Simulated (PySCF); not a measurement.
| atom | x (Å) | y (Å) | z (Å) |
| --- | --- | --- | --- |
| C | -3.8845 | 1.0626 | -0.8277 |
| C | -3.0254 | 0.2453 | 0.0932 |
| O | -3.3674 | -0.1943 | 1.1564 |
| O | -1.8014 | 0.0473 | -0.3885 |
| Si | -0.6652 | -0.7896 | 0.4931 |
| C | 0.8360 | -0.7064 | -0.6754 |
| C | 2.0375 | -1.2314 | 0.0111 |
| C | 3.0122 | -0.4665 | 0.4860 |
| F | 4.0379 | -1.0965 | 1.1392 |
| Si | 3.1876 | 1.4160 | 0.4231 |
| H | -3.9328 | 0.5780 | -1.7999 |
| H | -4.8813 | 1.1692 | -0.4117 |
| H | -3.4298 | 2.0418 | -0.9613 |
| H | -1.1297 | -2.1575 | 0.7020 |
| H | -0.4252 | -0.0884 | 1.7491 |
| H | 1.0061 | 0.3222 | -0.9935 |
| H | 0.6377 | -1.3026 | -1.5674 |
| H | 2.0824 | -2.3037 | 0.1527 |
| H | 4.4527 | 1.7513 | 1.0696 |
| H | 3.1906 | 1.8529 | -0.9769 |
| H | 2.0533 | 2.0219 | 1.1263 |

Geometry: GFN2-xTB.

All numbers below come from PySCF, PBE0/pcSseg-1, SCF density, gas phase, non-relativistic.

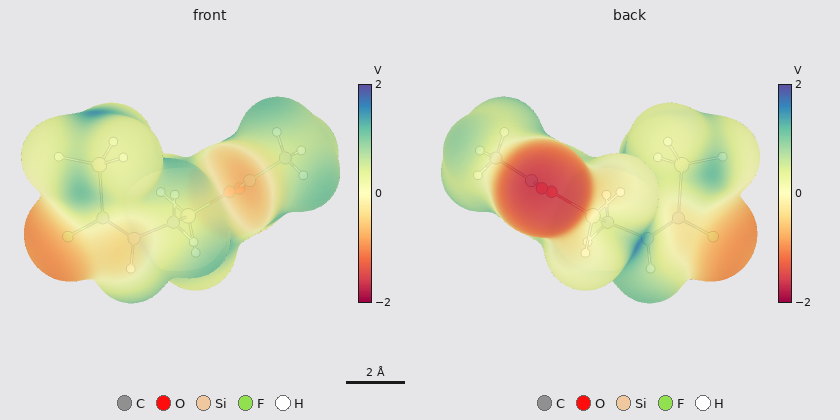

C$_{5}$H$_{11}$FO$_{2}$Si$_{2}$. The molecular electrostatic potential painted on the density surface at 0.002 e/bohr³, seen from the front and from behind; the colour scale runs from red (negative) to blue (positive).

> Describe the electrostatic potential map.

The most negative region (about −1.6 V, or −37 kcal/mol for a unit charge) lies over O3, the most positive (about +1.4 V, or +32 kcal/mol for a unit charge) over Si5 and Si10. O3 is a likely acceptor of a hydrogen bond.

Run time: the PBE0/pcSseg-1 NMR shielding run behind this (21 atoms in its input) took 2.1 min (wall time) on one thread of Arm Neoverse N1, with a peak memory of 1.1 GiB. The host was shared, so the time is rough.
